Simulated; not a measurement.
# What passes: Ni chain with a C atom on top of one atom

The transmission of a Ni chain with a C atom on top of one atom, at zero bias (LDA). The grey steps count the channels that the perfect lead has open at each energy, the most that could pass. The atoms stand where they were built, without relaxation.

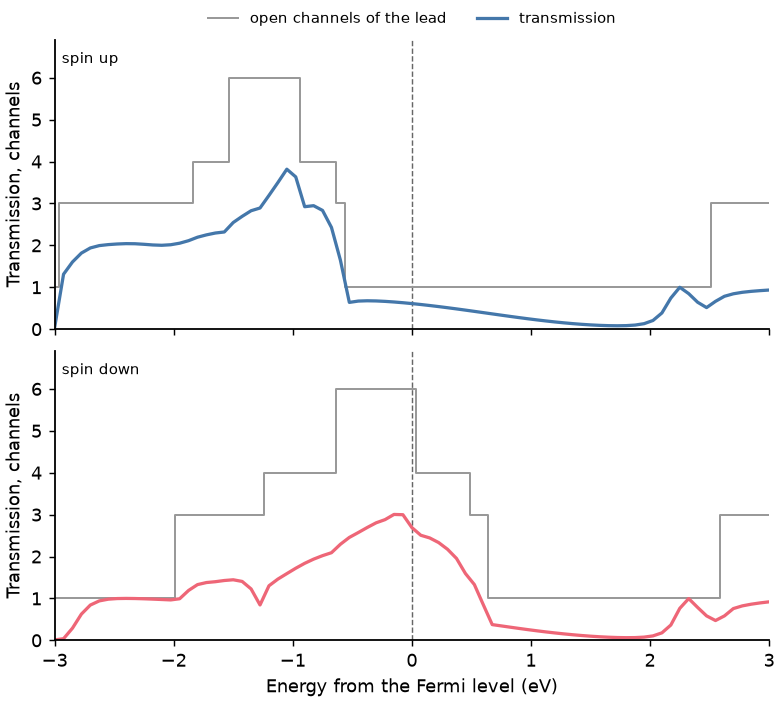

At the Fermi level 0.611 of one spin-up and 2.69 of six spin-down channels get through, together 1.65 G₀ (G₀ = 2e²/h, both spins of one channel). From −2.5 to −2.0 eV for spin down over 95 % of what the lead offers passes. The leads are straight, evenly spaced chains, which a free chain of such atoms needn't be.

Unless a measurement is named, the values are calculated.

Run time: 56 min on 2 threads of AMD EPYC 7R32 (Zen 2), shared host (SCF and transmission, LDA, spin-polarised, Ni15C, 16 atoms, k-mesh 1×1×3, cutoff 420 eV).
